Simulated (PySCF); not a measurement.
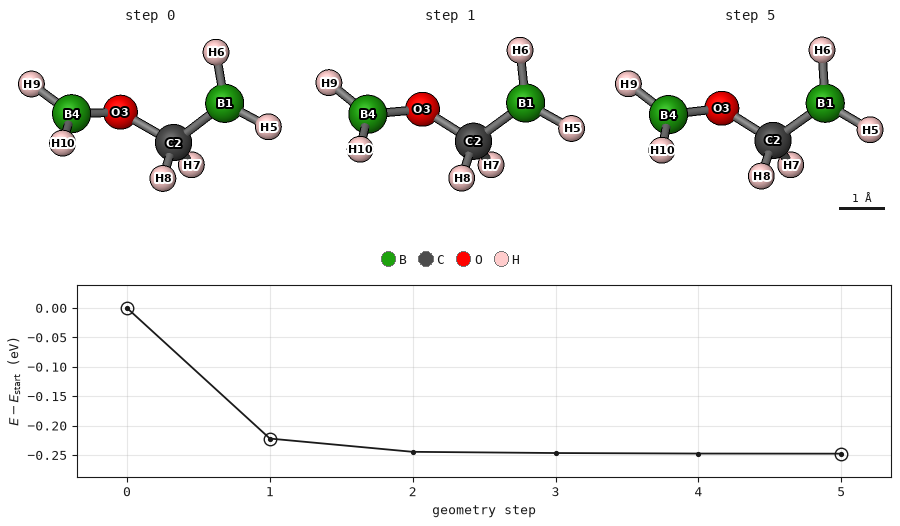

Frames of a relaxation of CH$_{6}$B$_{2}$O, marked on the history of the run. The picture is a ball-and-stick view, seen at a tilt.

The start comes from GFN2-xTB. Its atoms were then displaced at random by about 0.01 Å.

All numbers below come from PBE0-D3(BJ)/def2-SVP geometry optimisation, gas phase (PySCF). 

Q: What happens along the run?

A: The energy falls by 0.248 eV in 5 geometry steps. H10 moves most after the best rigid fit: 0.19 Å. Largest moves by element: H 0.19 Å, O 0.10 Å, B 0.07 Å, C 0.06 Å. Some distances before and after: O3–B4 1.272 → 1.338 Å, B1–H5 1.144 → 1.209 Å, B1–C2 1.595 → 1.555 Å, B1–H6 1.174 → 1.207 Å. Bond angles that change, for instance: O3–B4–H10 125.0° → 120.1°, H9–B4–H10 118.8° → 122.8°, C2–B1–H6 118.6° → 122.3°. From step 0 to 1: H10 moves most (0.17 Å), energy −0.222 eV. From step 1 to 5: H atoms move most (0.05 Å), energy −0.026 eV.

| step | E − E(0), eV |
| --- | --- |
| 0 | 0.0000 |
| 1 | -0.2218 |
| 2 | -0.2444 |
| 3 | -0.2464 |
| 4 | -0.2473 |
| 5 | -0.2475 |

Cost: the PBE0-D3(BJ)/def2-SVP geometry optimisation behind this (10 atoms in its input) took 13 s (wall time) on one thread of Arm Neoverse V1, with a peak memory of 0.35 GiB. The host was shared with other jobs.
